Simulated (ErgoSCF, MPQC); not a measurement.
# C2H2S (SMILES C1=CS1), step by step

Wanted: a series of 11 runs (PBE/def2-SVP, UPBE/def2-SVP, BP86/pcseg-1) of C2H2S. The setting varied is the SCF convergence threshold, subspace error. 

Program for the calculation: MPQC 2.3.1, ErgoSCF 3.8.

7 further runs of the same task are left out: 7 set aside as unsound or not needed.

## Step 1: The structure to begin with

The species is C2H2S (5 atoms), meant as a singlet with charge 0. SMILES: `C1=CS1`. Geometry: relaxed at GFN2-xTB.

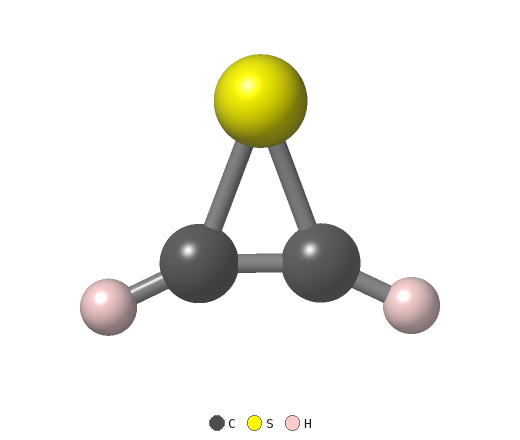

The structure, seen from a chosen angle (carbon dark grey, sulfur yellow, hydrogen pink).

## Step 2: The energy at PBE/def2-SVP (run 1)

input.in

```
% C2H2S
molecule<Molecule>: (
    symmetry = c1
    unit = angstrom
    { atoms geometry } = {
        C  [ -0.518150    -0.375700    -0.160730 ]
        C  [ 0.311400     0.582780     0.023120 ]
        S  [ 1.004170    -0.999160     0.666510 ]
        H  [ -1.432040    -0.799250    -0.493280 ]
        H  [ 0.634610     1.591340    -0.035620 ]
    }
)
basis<GaussianBasisSet>: (
    name = "def2-SVP"
    molecule = $:molecule
    basisdir = "."
    puream = yes
)
mpqc: (
    checkpoint = no
    savestate = no
    restart = no
    do_energy = yes
    do_gradient = no
    optimize = no
    mole<CLKS>: (
        molecule = $:molecule
        basis = $:basis
        total_charge = 0
        memory = 1000000000
        print_evals = yes
        print_npa = yes
        maxiter = 70
        value_accuracy = 1e-05
        functional<StdDenFunctional>: ( name = "PBE" )
        integrator<RadialAngularIntegrator>: ( grid = fine )
        guess_wavefunction<CLHF>: (
            molecule = $:molecule
            total_charge = 0
            memory = 1000000000
            value_accuracy = 1e-3
            basis<GaussianBasisSet>: (
                name = "STO-3G"
                molecule = $:molecule
            )
        )
    )
)
```

The basis set def2-SVP is read from a file made from the Basis Set Exchange's data (not shown).

Run with:

```sh
$ mpqc input.in > input.out
```

The program printed:

```text
MPQC: Massively Parallel Quantum Chemistry
[...]
      CLSCF::init: total charge = 0
[...]
      nbasis = 21
[...]
      iter     1 energy = -468.6221261449 delta = 4.72908e-01
[...]
  Integrated electron density error = 0.000023379084
  iter     1 energy = -474.7480578201 delta = 1.67497e-01
  Integrated electron density error = -0.000018139400
  iter     2 energy = -474.9917529920 delta = 4.49540e-02
[...]
  Integrated electron density error = 0.000003114195
  iter     7 energy = -475.0418365411 delta = 3.59835e-04
  Integrated electron density error = 0.000003106122
  iter     8 energy = -475.0418456050 delta = 1.65874e-04
  Integrated electron density error = 0.000000554145
  iter     9 energy = -475.0418465273 delta = 5.98645e-05
  Integrated electron density error = 0.000000554140
  iter    10 energy = -475.0418466382 delta = 1.47405e-05
[...]
  LUMO is    16   A =  -0.056436
  total scf energy = -475.0418466382
Value of the MolecularEnergy: -475.0418466382
[...]
        symmetry = c1
[...]
```

Run time: 5.4 s. Hardware: 1 thread of Arm Neoverse V1, shared host; peak memory 0.15 GiB.

## Step 3: The doublet cation: a single-point energy at UPBE/def2-SVP (run 2)

input.in, as its differences from that of step 2:

```diff
@@ -25,6 +25,7 @@
     optimize = no
-    mole<CLKS>: (
+    mole<UKS>: (
         molecule = $:molecule
         basis = $:basis
-        total_charge = 0
+        total_charge = 1
+        multiplicity = 2
         memory = 1000000000
@@ -36,5 +37,6 @@
         integrator<RadialAngularIntegrator>: ( grid = fine )
-        guess_wavefunction<CLHF>: (
+        guess_wavefunction<UHF>: (
             molecule = $:molecule
-            total_charge = 0
+            total_charge = 1
+            multiplicity = 2
             memory = 1000000000
```

The basis set def2-SVP is read from a file made from the Basis Set Exchange's data (not shown).

Run with:

```sh
$ mpqc input.in > input.out
```

The program printed:

```text
MPQC: Massively Parallel Quantum Chemistry
[...]
      USCF::init: total charge = 1
[...]
      iter     1 energy = -468.4025676715 delta = 4.52217e-01
[...]
  Integrated electron density error = 0.000066228929
  iter     1 energy = -474.5356957776 delta = 1.64233e-01
  Integrated electron density error = -0.000058963219
  iter     2 energy = -474.7342298230 delta = 2.65705e-02
[...]
  Integrated electron density error = 0.000000417252
  iter     9 energy = -474.7483025956 delta = 5.45515e-05
  Integrated electron density error = 0.000000417039
  iter    10 energy = -474.7483044494 delta = 3.79870e-05
  Integrated electron density error = 0.000000417022
  iter    11 energy = -474.7483052042 delta = 1.74311e-05
  Integrated electron density error = 0.000000416897
  iter    12 energy = -474.7483054083 delta = 1.05731e-05
[...]
  <S^2>      = 0.752147
  total scf energy = -474.7483054083
Value of the MolecularEnergy: -474.7483054083
[...]
        symmetry = c1
[...]
        nbasis = 56
[...]
      nalpha = 15
      nbeta = 14
[...]
```

Run time: 10 s. Hardware: 1 thread of Arm Neoverse V1, shared host; peak memory 0.17 GiB.

Runs 3 to 7 aren't shown in full; the table further down has their settings and results.

## Step 4: The doublet cation: a single-point energy at UPBE/def2-SVP (run 8)

input.in, as its differences from that of step 3:

```diff
@@ -34,3 +34,3 @@
         maxiter = 70
-        value_accuracy = 1e-05
+        value_accuracy = 1e-10
         functional<StdDenFunctional>: ( name = "PBE" )
```

The basis set def2-SVP is read from a file made from the Basis Set Exchange's data (not shown).

Run with:

```sh
$ mpqc input.in > input.out
```

The program printed:

```text
MPQC: Massively Parallel Quantum Chemistry
                                   Version 2.3.1

  Using IntegralV3 by default for molecular integrals evaluation

      USCF::init: total charge = 1

      alpha = [ 15 ]
      beta  = [ 14 ]

  USCF::init: total charge = 1

  alpha = [ 15 ]
  beta  = [ 14 ]

  Molecular formula C2H2S

  MPQC options:
    matrixkit     = <ReplSCMatrixKit>
    restart       = no
    checkpoint    = no
    savestate     = no
    do_energy     = yes
    do_gradient   = no
    optimize      = no
    write_pdb     = no
    print_mole    = yes
    print_timings = yes

  SCF::compute: energy accuracy = 1.0000000e-10

  nuclear repulsion energy =   85.2150681370

  Projecting guess wavefunction into the present basis set

[... 15 lines left out ...]
      iter     5 energy = -468.8231396349 delta = 2.71374e-03
[... 26 lines left out ...]
  Integrated electron density error = -0.000000245720
[... 6 lines left out ...]
  iter     6 energy = -474.7482513814 delta = 4.43276e-04
[... 6 lines left out ...]
  Integrated electron density error = 0.000000417039
[... 7 lines left out ...]
  iter    63 energy = -474.7483055147 delta = 1.85421e-09
[... 2 lines left out ...]
  Integrated electron density error = 0.000000416696
[... 1 line left out ...]
  Integrated electron density error = 0.000000416697
[... 1 line left out ...]
  Integrated electron density error = 0.000000416697
[... 1 line left out ...]
  Integrated electron density error = 0.000000416697
[... 1 line left out ...]
  Integrated electron density error = 0.000000416696
[... 1 line left out ...]
  Integrated electron density error = 0.000000416697
  iter    70 energy = -474.7483055147 delta = 2.46485e-10
[... 1 line left out ...]
  <S^2>exact = 0.750000
  <S^2>      = 0.752135

  total scf energy = -474.7483055147
ERROR: SC EXCEPTION RAISED:
terminate called after throwing an instance of 'sc::ToleranceExceeded'
```

Run time: 89 s. Hardware: 1 thread of Arm Neoverse V1, shared host; peak memory 0.51 GiB.

The iterations ended before the threshold was met.

Runs 9 to 10 aren't shown in full; the table further down has their settings and results.

## Step 5: The energy at BP86/pcseg-1 (subspace error 1e-08) (run 11)

geom.xyz

```xyz
5

C     -0.518150    -0.375700    -0.160730
C      0.311400     0.582780     0.023120
S      1.004170    -0.999160     0.666510
H     -1.432040    -0.799250    -0.493280
H      0.634610     1.591340    -0.035620
```

input.ego

```
set_nthreads(1)
tmpdir = "."
scf.convergence_threshold = 1e-06
basis = "pcseg-1"
scf.output_mulliken_pop = 1
scf.purification_subspace_err_limit = 1e-08
scf.max_number_of_iterations = 70
molecule "geom.xyz"
run "BP86"
```

The basis set pcseg-1 is read from a file made from the Basis Set Exchange's data (not shown).

Run with:

```sh
$ ergo input.ego
```

The program printed:

```text
[...]
INDF Weighted mixed functional:
[...]
INSC Energy   1 =       -206.64085184417
[...]
INDE PURIFICATION CONVERGED after 48 iterations
[...]
INDE PURIFICATION CONVERGED after 38 iterations
[...]
INDE PURIFICATION CONVERGED after 36 iterations
[...]
INDE PURIFICATION CONVERGED after 36 iterations
[...]
INDE E(LUMO) - E(HOMO) <=          0.11627418652 =          3.16398181508 eV
[...]
INSC Energy  27 =       -475.51158578436  ( diff     -0.000000000243745 )
[...]
RESC CONVERGED after  27 iterations.
RESC FINAL ENERGY:       -475.51158578436
[...]
INSC SCF: dipole_moment_x [atomic units] =      -0.58546693
INSC SCF: dipole_moment_y [atomic units] =       0.58050718
INSC SCF: dipole_moment_z [atomic units] =      -0.38810824
[...]
```

Run time: 13 s. Hardware: 1 thread of Arm Neoverse V1, shared host; peak memory 0.26 GiB.

## Step 6: All runs side by side

| run | level | SCF convergence threshold | subspace error | partner | energy (Eh) | wall time |
| --- | --- | --- | --- | --- | --- | --- |
| 1 | PBE/def2-SVP | 1e-05 | – | base | -475.041847 | 5.4 s |
| 2 | UPBE/def2-SVP | 1e-05 | – | cation | -474.748305 | 10 s |
| 3 | PBE/def2-SVP | 1e-06 | – | base | -475.041847 | 7.2 s |
| 4 | UPBE/def2-SVP | 1e-06 | – | cation | -474.748306 | 16 s |
| 5 | PBE/def2-SVP | 1e-08 | – | base | -475.041847 | 11 s |
| 6 | UPBE/def2-SVP | 1e-08 | – | cation | -474.748306 | 28 s |
| 7 | PBE/def2-SVP | 1e-10 | – | base | not converged | 62 s |
| 8 | UPBE/def2-SVP | 1e-10 | – | cation | not converged | 89 s |
| 9 | BP86/pcseg-1 (subspace error 0.0001) | 1e-06 | 0.0001 | base | -475.511586 | 13 s |
| 10 | BP86/pcseg-1 (subspace error 1e-06) | 1e-06 | 1e-06 | base | -475.511586 | 13 s |
| 11 | BP86/pcseg-1 (subspace error 1e-08) | 1e-06 | 1e-08 | base | -475.511586 | 13 s |

## Step 7: Outcome

| quantity | value |
| --- | --- |
| run 11, BP86/pcseg-1: total energy | -475.51159 Eh |
| run 11, BP86/pcseg-1: dipole moment | 2.32 D |
| vertical ionisation energy (to the doublet cation) | 7.988 eV |

What this shows: The vertical ionisation energy comes to 7.99 eV (184 kcal/mol). −ε(HOMO) before ionisation, 4.16 eV, is 3.83 eV below this ionisation energy. Totals of different functionals can't be ranked against each other. All runs together took 4.4 min, the longest 89 s. 2 of the 11 runs did not end normally.
